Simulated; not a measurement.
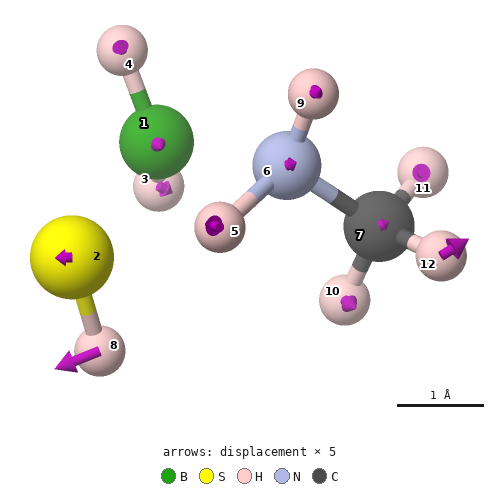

This is a constrained relaxation of CH₈BNS. The starting structure is drawn; purple arrows show the displacements, magnified 5 times. The two geometries are superimposed by the best rigid fit.

Style: ball-and-stick. Shown at a tilt.

The reaction that was planned forms B1–N6, S2–H5 and breaks B1–S2, H5–N6 (atoms numbered from 1 in input order).

Method: RKS PBE0-D4/def2-SVP. (held fixed: the distance between atoms 1 (B) and 6 (N), the distance between atoms 2 (S) and 5 (H), the distance between atoms 1 (B) and 2 (S), the distance between atoms 5 (H) and 6 (N), counting from 1; force threshold 0.08 eV/Å; at most 120 steps)

**Which element moves most?**

Hydrogen: up to 0.12 Å, against 0.04 Å for sulfur.

**What happened in the run?**

H8 moves most after the best rigid fit: 0.12 Å. By element the largest moves are H 0.12 Å, S 0.04 Å, B 0.03 Å, N 0.03 Å, C 0.03 Å. Among the contacts that change: B1–H3 1.164 → 1.206 Å, B1–H4 1.163 → 1.205 Å, S2–H8 1.329 → 1.352 Å, C7–H10 1.090 → 1.099 Å. The optimiser took 3 steps. The run took of the order of 17 core-seconds on a shared host.
